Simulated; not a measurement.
A series of calculations on CH4SSi

**1. Relaxation**

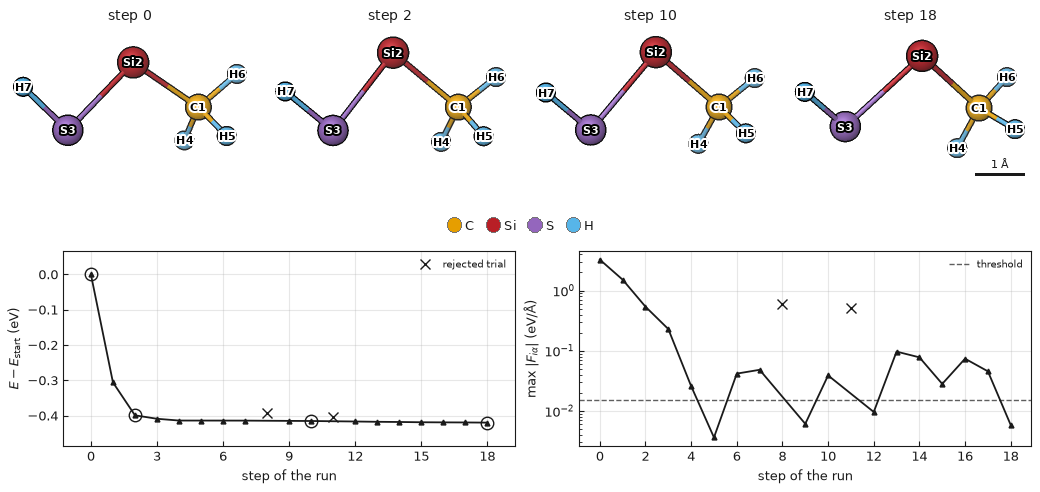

Frames of a relaxation of CH$_{4}$SSi, marked on the history of the run. The picture is a ball-and-stick view, seen at a tilt.

The run was meant to prepare an end point of a later path (torsion) calculation, from a guessed geometry; whether the relaxed structure still is that end point isn't judged here.

Level of theory: RKS PBE-D4/def2-SVPD. Settings: no spin polarisation; force threshold 0.015 eV/Å; at most 40 steps.

What happens along the run?

Si2 moves most after the best rigid fit: 0.45 Å. By element the largest moves are Si 0.45 Å, S 0.37 Å, H 0.29 Å, C 0.04 Å. Near-neighbour distances that change, for instance: C1–Si2 1.785 → 1.924 Å, C1–H4 1.049 → 1.108 Å, C1–H6 1.158 → 1.109 Å, Si2–S3 2.133 → 2.171 Å. Among the angles between lasting bonds that change: C1–Si2–S3 107.2° → 95.5°, Si2–C1–H5 115.0° → 106.8°, Si2–C1–H4 114.0° → 117.1°. Among other motions, groups turn about C1–Si2 by about 35°. After 16 accepted moves (18 points after the start) the energy has fallen by 0.420 eV. Largest force component: 3.3 eV/Å at the start, 0.0059 eV/Å at the end. The line search rejected the trial steps at points 8, 11 of the run, counted from 0. The forces were under the threshold at step 5 (counted from 0), but the run went on from there. From step 0 to 2: Si2 moves most (0.20 Å), energy −0.399 eV. From step 2 to 10: Si and S atoms move most (0.13 Å), energy −0.016 eV. From step 10 to 18: Si2 moves most (0.27 Å), energy −0.005 eV.

| step | E − E(0), eV | largest force component, eV/Å | note |
| --- | --- | --- | --- |
| 0 | 0.0000 | 3.2602 |  |
| 1 | -0.3057 | 1.5146 |  |
| 2 | -0.3989 | 0.5394 |  |
| 3 | -0.4086 | 0.2294 |  |
| 4 | -0.4137 | 0.0259 |  |
| 5 | -0.4137 | 0.0036 |  |
| 6 | -0.4138 | 0.0418 |  |
| 7 | -0.4139 | 0.0483 |  |
| 8 | -0.3933 | 0.5920 | rejected |
| 9 | -0.4146 | 0.0061 |  |
| 10 | -0.4150 | 0.0389 |  |
| 11 | -0.4039 | 0.5167 | rejected |
| 12 | -0.4164 | 0.0096 |  |
| 13 | -0.4172 | 0.0968 |  |
| 14 | -0.4178 | 0.0778 |  |
| 15 | -0.4185 | 0.0282 |  |
| 16 | -0.4188 | 0.0739 |  |
| 17 | -0.4191 | 0.0456 |  |
| 18 | -0.4196 | 0.0059 |  |

**2. Relaxation**

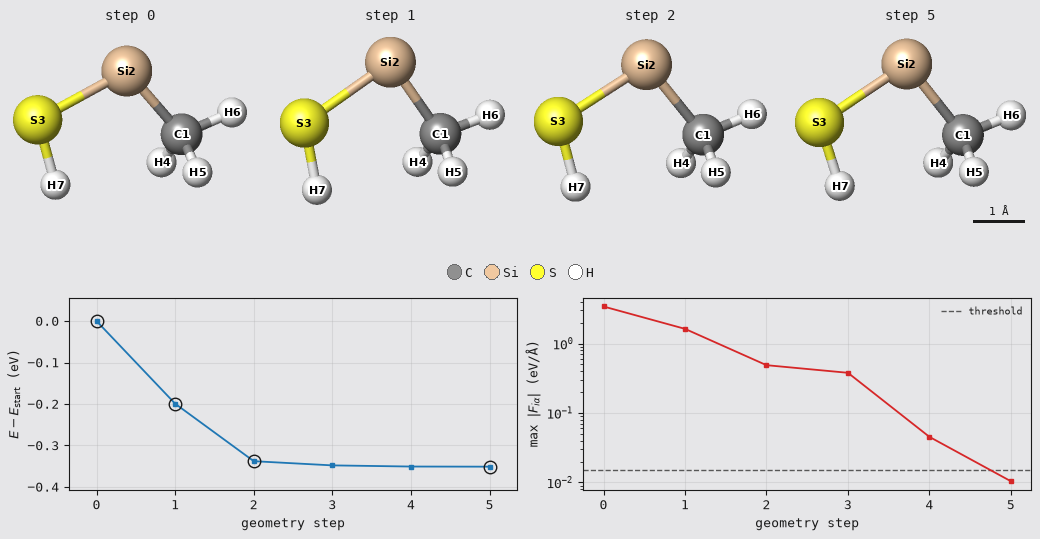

Frames of a relaxation of CH₄SSi, marked on the history of the run. A ball-and-stick model, seen at a tilt.

The run was meant to prepare an end point of a later path (torsion) calculation, from a guessed geometry; whether the relaxed structure still is that end point isn't judged here.

All numbers below come from an electronic-structure code, RKS PBE-D4/def2-SVPD.

The input:
```yaml
crystal:
  periodic: [false, false, false]
  atoms:
    - { symbol: C, position_ang: [-0.8601, 0.607, -0.2413] }
    - { symbol: Si, position_ang: [0.302, -0.0554, 0.9407] }
    - { symbol: S, position_ang: [1.6235, -1.3422, -0.1299] }
    - { symbol: H, position_ang: [-1.4161, -0.1241, -0.7473] }
    - { symbol: H, position_ang: [-0.4079, 1.2264, -1.0524] }
    - { symbol: H, position_ang: [-1.6156, 1.3333, 0.2508] }
    - { symbol: H, position_ang: [1.05071, -1.20423, -1.38711] }
basis:
  gaussian: { orbitals: def2-SVPD }
hamiltonian:
  xc: pbe
  dispersion: d4
relax:
  f_tol: 0.015
  max_steps: 40
```

Launched with:
```bash
dft run input.yaml --threads 2 --pin off --max-ram 3072MiB --backend cpu --events-out ev --progress --plain --runs-dir out
```

Q: What happens along the run?

A: The largest move after the best rigid fit is that of Si2, 0.15 Å. Largest moves by element: Si 0.15 Å, H 0.09 Å, S 0.07 Å, C 0.03 Å. Some distances before and after: C1–Si2 1.785 → 1.926 Å, C1–H4 1.049 → 1.111 Å, C1–H6 1.158 → 1.108 Å, Si2–S3 2.133 → 2.177 Å. Among the angles between lasting bonds that change: C1–Si2–S3 107.2° → 99.3°, H5–C1–H6 103.0° → 108.1°, Si2–C1–H5 115.0° → 110.7°. The energy falls by 0.351 eV in 5 geometry steps. The largest force component goes from 3.4 to 0.01 eV/Å. The run took 9.6 s on 2 threads of AMD EPYC 7R43 64-Core Processor (Zen 3), on a shared host, peak memory 0.14 GiB. From step 0 to 1: Si2 moves most (0.19 Å), energy −0.199 eV. From step 1 to 2: S3 moves most (0.14 Å), energy −0.139 eV. From step 2 to 5: H7 moves most (0.09 Å), energy −0.013 eV.

**3. Path**

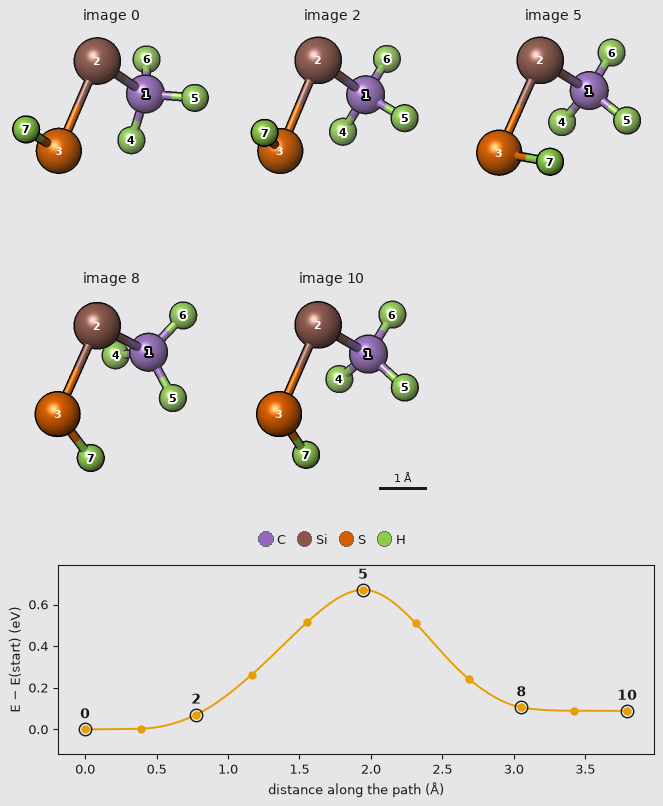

A search for the minimum-energy path of CH$_{4}$SSi by the nudged elastic band. Images are numbered from 0 (start) to 10 (end). A ball-and-stick model, seen from a free direction.

Computed with RKS PBE-D4/def2-SVPD.

Input file:
```yaml
crystal:
  periodic: [false, false, false]
  atoms:
    - { symbol: C, position_ang: [-0.834036, 0.629356, -0.268623] }
    - { symbol: Si, position_ang: [0.57173, 0.273471, 0.995123] }
    - { symbol: S, position_ang: [1.31347, -1.499283, -0.014343] }
    - { symbol: H, position_ang: [-1.163624, -0.213423, -0.907848] }
    - { symbol: H, position_ang: [-0.465542, 1.438267, -0.939813] }
    - { symbol: H, position_ang: [-1.714965, 1.052684, 0.256445] }
    - { symbol: H, position_ang: [2.354166, -1.749072, 0.83326] }
basis:
  gaussian: { orbitals: def2-SVPD }
hamiltonian:
  xc: pbe
  dispersion: d4
neb:
  order_check: false
  images: 9
  f_tol: 0.05
  max_iterations: 60
  initial_path: idpp
  final_atoms:
    - { symbol: C, position_ang: [-0.69382233, 0.51030205, -0.18982905] }
    - { symbol: Si, position_ang: [0.18039979, 0.16538746, 1.49131323] }
    - { symbol: S, position_ang: [1.72315843, -1.21182457, 0.81026371] }
    - { symbol: H, position_ang: [-1.06330243, -0.4299354, -0.65149931] }
    - { symbol: H, position_ang: [0.01169148, 0.97474308, -0.91163669] }
    - { symbol: H, position_ang: [-1.55561808, 1.19417713, -0.06234168] }
    - { symbol: H, position_ang: [1.45869214, -1.27084975, -0.53206919] }
```

Launched with:
```bash
dft run input.yaml --threads 2 --pin off --max-ram 3072MiB --backend cpu --events-out ev --progress --plain --runs-dir out
```

**Read off the barrier and say what moves.**

The energy climbs by 0.67 eV to image 5 and then falls by 0.58 eV, so the end point sits at +0.09 eV. The motion is a rotation about the Si2–S3 bond by about 175°, with a turn of about 35° about C1–Si2. No bond forms or breaks between the ends. Among the angles between lasting bonds that change up to the highest image: Si2–S3–H7 97.0° → 89.8°, Si2–C1–H4 117.1° → 112.4°. The band converged in 12 iterations, with a climbing image at the top. At the top, the vibrational analysis gives one imaginary mode (521i cm⁻¹), as a transition state must have.

Cost: 2.2 min on 2 threads of AMD EPYC 7R43 64-Core Processor (Zen 3) (shared host), peak memory 0.15 GiB.
